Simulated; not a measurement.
## Run report: SiPH$_{6}$Cl, single-point calculation

The run: single-point calculation of SiPH$_{6}$Cl. Method and program: PBE/def2-SVP, RKS, dispersion D3(BJ).

The geometry comes from this level: GFN2-xTB.

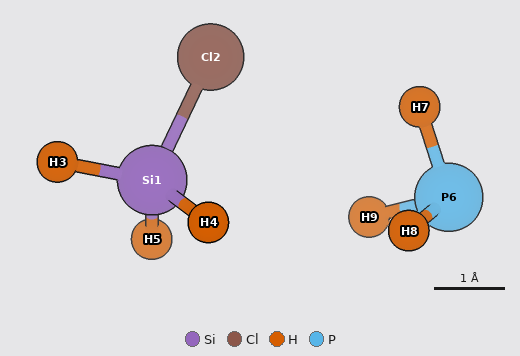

**Figure 1.** The structure (ball-and-stick view, seen at a tilt; atoms are numbered from 1 in the order of the input). Bond lengths as drawn: Cl–Si 2.01 Å, H–P 1.39 Å and H–Si 1.46 Å.

The input:
```yaml
crystal:
  periodic: [false, false, false]
  atoms:
    - symbol: Si
      position_ang: [-1.013050, 0.255000, 1.339170]
    - symbol: Cl
      position_ang: [0.800230, -0.538390, 1.704080]
    - symbol: H
      position_ang: [-1.824020, 0.092180, 2.540030]
    - symbol: H
      position_ang: [-1.602870, -0.462470, 0.212670]
    - symbol: H
      position_ang: [-0.832140, 1.666590, 1.014880]
    - symbol: P
      position_ang: [1.411380, -0.180000, -2.193240]
    - symbol: H
      position_ang: [1.847600, -0.985930, -1.154480]
    - symbol: H
      position_ang: [0.125980, -0.702160, -2.134680]
    - symbol: H
      position_ang: [1.086890, 0.855190, -1.328420]
basis:
  gaussian:
    orbitals: def2-SVP
hamiltonian:
  xc: {name: PBE}
  dispersion: d3bj
```

Command:
```bash
dft run molecule.yaml --threads 1 --pin off --max-ram 2610MiB --events-out events.jsonl --progress --plain --runs-dir runs
```

Output:
```
Functional definition: PBE
  name "PBE"
  parameter kappa = 0.804
  parameter beta = 0.06672455060314922
  exchange = pbe_x(kappa = kappa, mu = beta*pi^2/3)
  correlation = pbe_c(beta = beta)
946 factors; their error is unknown
mean field evaluation 1: about -29762.5820 eV, gradient 1.7e1 eV
mean field evaluation 2: about -29763.3410 eV, gradient 1.1e1 eV
mean field evaluation 4: about -29763.7518 eV, gradient 7.2e-1 eV
mean field evaluation 8: about -29763.7029 eV, gradient 8.1e-2 eV
mean field -29763.70290702 eV, -1093.7959072705 hartree, gradient 3.9e-5 eV, S^2 0.000000; 0 other end points of the search recorded, 0 dependent functions left out
reference -29763.70294021 eV, -1093.7959084902 hartree; 26, 26 occupied and 58, 58 virtual orbitals, 946 factors
Total energy: -29763.88770805 eV, -1093.8026985831 hartree
```

Summary:

| quantity | value |
| --- | --- |
| outcome | converged |
| total energy | −1093.802699 hartree |
| SCF energy | −1093.795908 hartree |
| dispersion energy | −0.006790 hartree |
| basis functions | 84 |
| SCF solution under orbital rotations | stable |
| hardware | 1 thread of Intel Xeon @ 2.70GHz, 189 GiB of memory available, shared host |
| wall time | 1.9 s |
| peak memory | 0.12 GiB |
